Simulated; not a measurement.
## Geometry relaxation, with input and output: C2H2Cl2Si (charge −1) (part 1 of 2)

C2H2Cl2Si, charge −1, multiplicity 2, computed with PBE0/def2-SVP, UKS.

The geometry comes from this level: PBE0-D4/def2-TZVP. Figures and captions count atoms from 1; the log counts them from 0 in places.

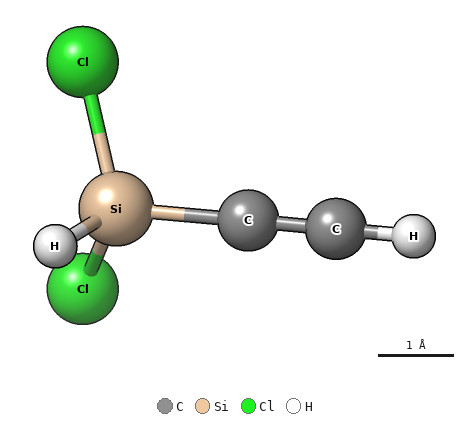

The structure as given in the input (ball-and-stick view, seen at a tilt). Bond lengths as drawn: Cl–Si 2.04 Å, C–C 1.21 Å, C–H 1.07 Å, C–Si 1.81 Å and H–Si 1.47 Å.

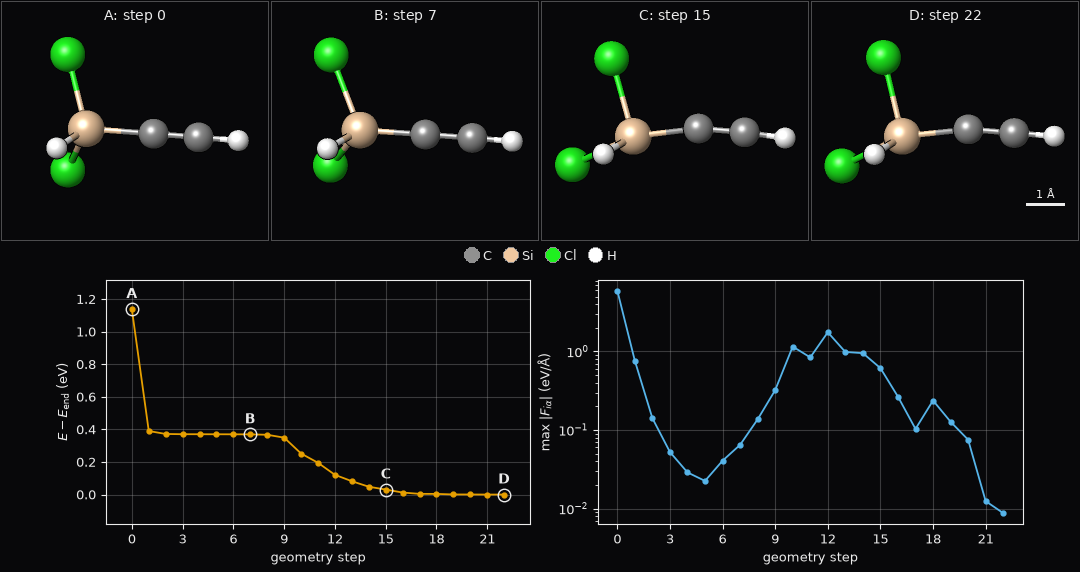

Frames of the relaxation (ball-and-stick view, seen at a tilt) above the curves, on which the letters mark them (the first geometry is step 0 here and step 1 in the log).

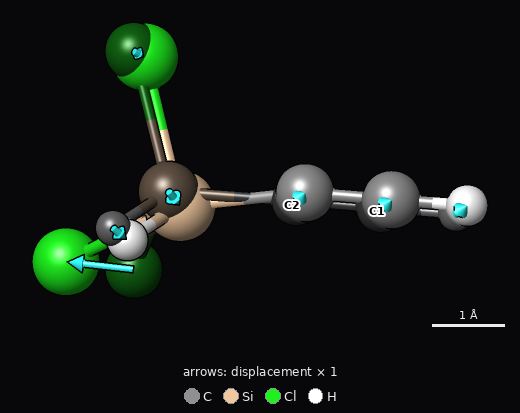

Start (faint) and end (solid) with the displacements as teal arrows, at true length (ball-and-stick view, seen at a tilt). The two geometries are laid on each other by the best rigid fit. Over 22 geometry steps the energy falls by 1.138 eV. Largest force component: 6 eV/Å at the start, 0.0087 eV/Å at the end. The largest move after the best rigid fit is that of Cl5, 0.95 Å. By element the largest moves are Cl 0.95 Å, Si 0.34 Å, H 0.30 Å, C 0.27 Å. Distances before and after: Si3–Cl5 2.037 → 2.334 Å, Si3–Cl4 2.037 → 2.142 Å, C2–Si3 1.807 → 1.891 Å, Si3–H7 1.472 → 1.502 Å. Among the angles that change: C2–Si3–Cl5 109.2° → 155.0°, C1–C2–Si3 179.1° → 164.6°, Cl5–Si3–H7 108.7° → 95.2°. (Atoms are counted from 1 in the order of the input.)

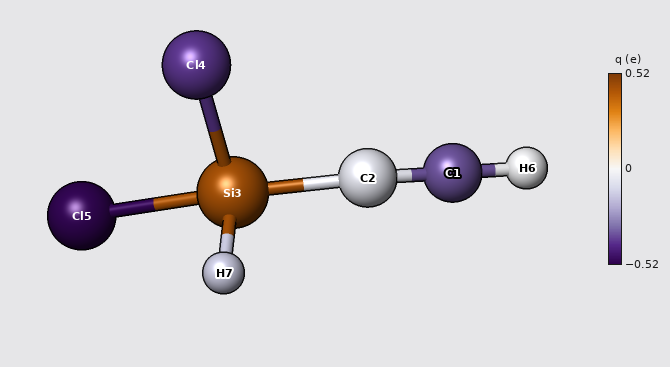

Mulliken charges, as the colour of each atom (ball-and-stick view, seen at a tilt; atoms are numbered from 1 in the order of the input). By element: C −0.35 to −0.06, Si +0.44, Cl −0.50 to −0.39 and H −0.13 to −0.01 e.

The input and output of the run follow.

### Input file
```yaml
basis:
  gaussian:
    orbitals: def2-SVP
crystal:
  periodic: [false, false, false]
  atoms:
    - {symbol: C, position_ang: [0.222100, -0.669300, 1.881600]}
    - {symbol: C, position_ang: [0.127700, -0.285200, 0.743200]}
    - {symbol: Si, position_ang: [0.012700, 0.282700, -0.968900]}
    - {symbol: Cl, position_ang: [-1.510600, -0.698400, -1.899200]}
    - {symbol: Cl, position_ang: [-0.353700, 2.286200, -0.986900]}
    - {symbol: H, position_ang: [0.302500, -1.008200, 2.889500]}
    - {symbol: H, position_ang: [1.260700, 0.024000, -1.705100]}
total_charge: -1
magnetization:
  spin_polarized: true
  initial_magnetization: 1
hamiltonian:
  xc: pbe0
relax: {}
```

Run as:
```bash
dft run molecule.yaml --threads 1 --pin off --max-ram 3480MiB --events-out events.jsonl --progress --plain --runs-dir runs
```

### Log
```
The last accepted step is kept in runs//last_step.txt (removed where the run ends without a failure and the disk answers)
Functional definition: PBE0
  name "PBE0"
  parameter a = 0.25
  parameter kappa = 0.804
  parameter beta = 0.06672455060314922
  exchange = (1 - a)*pbe_x(kappa = kappa, mu = beta*pi^2/3) + a*exact_x
  correlation = pbe_c(beta = beta)
956 factors; integrals over basis functions are off by at most 2.5e-4 eV
mean field evaluation 1: about -34996.9093 eV, gradient 3.1e1 eV
mean field evaluation 2: about -34965.8190 eV, gradient 7.4e1 eV
mean field evaluation 4: about -35002.5468 eV, gradient 9.0e0 eV
mean field evaluation 8: about -35002.9879 eV, gradient 2.3e-1 eV
mean field evaluation 16: about -35002.9886 eV, gradient 7.4e-4 eV
mean field evaluation 32: about -35003.0847 eV, gradient 3.6e-3 eV
mean field -35003.08472751 eV, -1286.3396377930 hartree, gradient 4.3e-6 eV, S^2 0.755492; 2 other end points of the search recorded, 0 dependent functions left out
the calculation of the forces begins
reference -35003.08475054 eV, -1286.3396386395 hartree; 32, 31 occupied and 60, 61 virtual orbitals, 956 factors
relax step   1: F+E_penalty+E_count = -35003.08472751 eV  Δ(F+E_penalty+E_count) = +0.000e0 eV  max|allowed force component| = 5.954e0 eV/Å  Δτ_max = 0.0000 Å  (123 SCF iters, accepted)
these checks for a lower state are left out or cut short: starts, cluster_reference, orbital_swaps, neighbouring_geometries, increment
956 factors; integrals over basis functions are off by at most 3.6e-4 eV
mean field -35003.83300697 eV, -1286.3671365560 hartree, gradient 2.8e-5 eV, S^2 0.759022; 0 other end points of the search recorded, 0 dependent functions left out
[... from here on the field's lines of each further geometry are left out, up to the last ...]
relax step   2: F+E_penalty+E_count = -35003.83300697 eV  Δ(F+E_penalty+E_count) = -7.483e-1 eV  max|allowed force component| = 7.602e-1 eV/Å  Δτ_max = 0.1948 Å  (41 SCF iters, accepted)
relax step   3: F+E_penalty+E_count = -35003.85114767 eV  Δ(F+E_penalty+E_count) = -1.814e-2 eV  max|allowed force component| = 1.412e-1 eV/Å  Δτ_max = 0.0454 Å  (43 SCF iters, accepted)
relax step   4: F+E_penalty+E_count = -35003.85259881 eV  Δ(F+E_penalty+E_count) = -1.451e-3 eV  max|allowed force component| = 5.242e-2 eV/Å  Δτ_max = 0.0133 Å  (45 SCF iters, accepted)
relax step   5: F+E_penalty+E_count = -35003.85275731 eV  Δ(F+E_penalty+E_count) = -1.585e-4 eV  max|allowed force component| = 2.883e-2 eV/Å  Δτ_max = 0.0027 Å  (38 SCF iters, accepted)
relax step   6: F+E_penalty+E_count = -35003.85299041 eV  Δ(F+E_penalty+E_count) = -2.331e-4 eV  max|allowed force component| = 2.247e-2 eV/Å  Δτ_max = 0.0091 Å  (39 SCF iters, accepted)
relax step   7: F+E_penalty+E_count = -35003.85319663 eV  Δ(F+E_penalty+E_count) = -2.062e-4 eV  max|allowed force component| = 4.063e-2 eV/Å  Δτ_max = 0.0057 Å  (40 SCF iters, accepted)
relax step   8: F+E_penalty+E_count = -35003.85366573 eV  Δ(F+E_penalty+E_count) = -4.691e-4 eV  max|allowed force component| = 6.474e-2 eV/Å  Δτ_max = 0.0071 Å  (39 SCF iters, accepted)
relax step   9: F+E_penalty+E_count = -35003.85600251 eV  Δ(F+E_penalty+E_count) = -2.337e-3 eV  max|allowed force component| = 1.366e-1 eV/Å  Δτ_max = 0.0155 Å  (46 SCF iters, accepted)
relax step  10: F+E_penalty+E_count = -35003.87379799 eV  Δ(F+E_penalty+E_count) = -1.780e-2 eV  max|allowed force component| = 3.219e-1 eV/Å  Δτ_max = 0.0391 Å  (43 SCF iters, accepted)
relax step  11: F+E_penalty+E_count = -35003.97133022 eV  Δ(F+E_penalty+E_count) = -9.753e-2 eV  max|allowed force component| = 1.154e0 eV/Å  Δτ_max = 0.1363 Å  (44 SCF iters, accepted)
relax step  12: F+E_penalty+E_count = -35004.02813568 eV  Δ(F+E_penalty+E_count) = -5.681e-2 eV  max|allowed force component| = 8.404e-1 eV/Å  Δτ_max = 0.1949 Å  (43 SCF iters, accepted)
relax step  13: F+E_penalty+E_count = -35004.10214477 eV  Δ(F+E_penalty+E_count) = -7.401e-2 eV  max|allowed force component| = 1.755e0 eV/Å  Δτ_max = 0.1948 Å  (41 SCF iters, accepted)
relax step  14: F+E_penalty+E_count = -35004.14124890 eV  Δ(F+E_penalty+E_count) = -3.910e-2 eV  max|allowed force component| = 9.853e-1 eV/Å  Δτ_max = 0.0981 Å  (41 SCF iters, accepted)
relax step  15: F+E_penalty+E_count = -35004.17519652 eV  Δ(F+E_penalty+E_count) = -3.395e-2 eV  max|allowed force component| = 9.517e-1 eV/Å  Δτ_max = 0.2000 Å  (39 SCF iters, accepted)
relax step  16: F+E_penalty+E_count = -35004.19252574 eV  Δ(F+E_penalty+E_count) = -1.733e-2 eV  max|allowed force component| = 6.137e-1 eV/Å  Δτ_max = 0.1996 Å  (40 SCF iters, accepted)
relax step  17: F+E_penalty+E_count = -35004.21082657 eV  Δ(F+E_penalty+E_count) = -1.830e-2 eV  max|allowed force component| = 2.658e-1 eV/Å  Δτ_max = 0.0950 Å  (40 SCF iters, accepted)
relax step  18: F+E_penalty+E_count = -35004.21893579 eV  Δ(F+E_penalty+E_count) = -8.109e-3 eV  max|allowed force component| = 1.032e-1 eV/Å  Δτ_max = 0.0777 Å  (39 SCF iters, accepted)
relax step  19: F+E_penalty+E_count = -35004.21920048 eV  Δ(F+E_penalty+E_count) = -2.647e-4 eV  max|allowed force component| = 2.375e-1 eV/Å  Δτ_max = 0.0254 Å  (40 SCF iters, accepted)
relax step  20: F+E_penalty+E_count = -35004.22255753 eV  Δ(F+E_penalty+E_count) = -3.357e-3 eV  max|allowed force component| = 1.274e-1 eV/Å  Δτ_max = 0.0146 Å  (40 SCF iters, accepted)
relax step  21: F+E_penalty+E_count = -35004.22272797 eV  Δ(F+E_penalty+E_count) = -1.704e-4 eV  max|allowed force component| = 7.514e-2 eV/Å  Δτ_max = 0.0138 Å  (39 SCF iters, accepted)
relax step  22: F+E_penalty+E_count = -35004.22317356 eV  Δ(F+E_penalty+E_count) = -4.456e-4 eV  max|allowed force component| = 1.242e-2 eV/Å  Δτ_max = 0.0090 Å  (40 SCF iters, accepted)
the calculation of the forces begins
reference -35004.22323245 eV, -1286.3814770780 hartree; 32, 31 occupied and 60, 61 virtual orbitals, 956 factors
relax step  23: F+E_penalty+E_count = -35004.22320890 eV  Δ(F+E_penalty+E_count) = -3.534e-5 eV  max|allowed force component| = 8.745e-3 eV/Å  Δτ_max = 0.0037 Å  (30 SCF iters, accepted)
956 factors; integrals over basis functions are off by at most 3.4e-4 eV
mean field -35004.22320890 eV, -1286.3814762125 hartree, gradient 2.6e-5 eV, S^2 0.756811; 1 other end points of the search recorded, 0 dependent functions left out
the calculation of the forces begins
reference -35004.22323245 eV, -1286.3814770780 hartree; 32, 31 occupied and 60, 61 virtual orbitals, 956 factors
Total energy: -35004.22323245 eV, -1286.3814770780 hartree
Atom 0 at     0.282678    -0.929892     1.970179 Å, force     0.000311    -0.001049    -0.004635 eV/Å
Atom 1 at     0.173526    -0.527577     0.810943 Å, force    -0.002371    -0.000407     0.008745 eV/Å
Atom 2 at    -0.031513     0.539043    -0.736684 Å, force    -0.004181     0.001539     0.001009 eV/Å
Atom 3 at    -1.565973    -0.594325    -1.710901 Å, force    -0.000325     0.000651    -0.001557 eV/Å
Atom 4 at    -0.405775     2.527919    -1.900105 Å, force     0.001894    -0.003603     0.000589 eV/Å
Atom 5 at     0.370750    -1.278607     2.982441 Å, force     0.001517     0.001399    -0.001619 eV/Å
Atom 6 at     1.237706     0.195238    -1.461674 Å, force     0.003155     0.001470    -0.002533 eV/Å
Dipole moment:    -0.043060    -0.210205     0.142475 e Å
```

### Trajectory as extended XYZ (Å, eV, eV/Å), 23 frames, from step=1 to step=23
```
7
Properties=species:S:1:pos:R:3:forces:R:3 step=1 energy=-35003.08473
C     0.2221   -0.6693    1.8816    0.3117  -1.6155   4.8969
C     0.1277   -0.2852    0.7432   -0.0976   1.8549  -5.9543
Si    0.0127    0.2827   -0.9689    2.4937  -2.0299   3.4736
Cl   -1.5106   -0.6984   -1.8992   -1.9205  -0.2613  -1.4775
Cl   -0.3537    2.2862   -0.9869   -1.0124   2.0849  -0.7619
H     0.3025   -1.0082    2.8895    0.0222  -0.0684   0.1953
H     1.2607    0.0240   -1.7051    0.2029   0.0353  -0.3722
7
Properties=species:S:1:pos:R:3:forces:R:3 step=2 energy=-35003.83301
C     0.2515   -0.7070    1.9676   -0.0497   0.0583  -0.1278
C     0.1865   -0.3188    0.7783    0.1741   0.1032  -0.5606
Si    0.0939    0.2311   -0.9030   -0.0330  -0.2191   0.7602
Cl   -1.5991   -0.5651   -2.0101   -0.0795   0.0669  -0.1614
Cl   -0.4828    2.3150   -1.1299   -0.0716   0.0890  -0.1556
H     0.3042   -1.0364    2.9795    0.0257  -0.0898   0.2613
H     1.3072    0.0130   -1.7281    0.0339  -0.0085  -0.0160
7
Properties=species:S:1:pos:R:3:forces:R:3 step=3 energy=-35003.85115
C     0.2634   -0.7138    1.9743   -0.0400   0.0137   0.0063
C     0.1996   -0.3255    0.7835    0.0513   0.0218  -0.1412
Si    0.0864    0.2272   -0.8805   -0.0759  -0.0118   0.1371
Cl   -1.6019   -0.5300   -2.0382   -0.0129  -0.0463  -0.0397
Cl   -0.5015    2.3093   -1.1708    0.0262   0.0569  -0.0096
H     0.3138   -1.0440    2.9918    0.0283  -0.0250   0.0465
H     1.3016    0.0084   -1.7060    0.0231  -0.0093   0.0007
7
Properties=species:S:1:pos:R:3:forces:R:3 step=4 energy=-35003.85260
C     0.2656   -0.7146    1.9740   -0.0334  -0.0029   0.0524
C     0.1990   -0.3251    0.7829    0.0002   0.0056  -0.0279
Si    0.0767    0.2296   -0.8754   -0.0210   0.0121  -0.0107
Cl   -1.6015   -0.5387   -2.0478    0.0185   0.0143   0.0100
Cl   -0.4940    2.3194   -1.1753    0.0025  -0.0226  -0.0037
H     0.3200   -1.0466    2.9924    0.0270  -0.0054  -0.0154
H     1.2955    0.0079   -1.6967    0.0062  -0.0011  -0.0047
```

Time and hardware: the run behind this (7 atoms in its input) took 3.5 min on one thread of Arm Neoverse V1. The host was shared, so the time is rough. The program was a development build.
